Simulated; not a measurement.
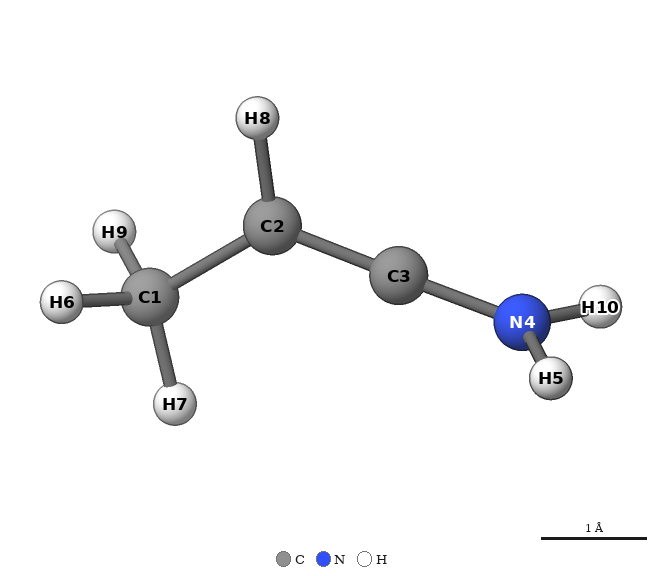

The atoms are numbered. The species has charge +1 and is a spin singlet. Computed geometry: PBE-D4/def2-SVP optimisation. No frequency run is at hand to confirm it as a minimum.

What are the angles C2–C1–H6, C2–C1–H7, C2–C1–H9, C1–C2–C3, C1–C2–H8, C3–C2–H8, C2–C3–N4, C3–N4–H5, C3–N4–H10?

```
    angle  degrees
 C2–C1–H6    108.6
 C2–C1–H7    112.9
 C2–C1–H9    108.6
 C1–C2–C3    127.4
 C1–C2–H8    118.5
 C3–C2–H8    114.1
 C2–C3–N4    179.3
 C3–N4–H5    121.9
C3–N4–H10    121.8
```

Timing: the calculation behind this (10 atoms in its input) took 28 s on 2 threads of Arm Neoverse V1. The host was shared, and the program was a development build.
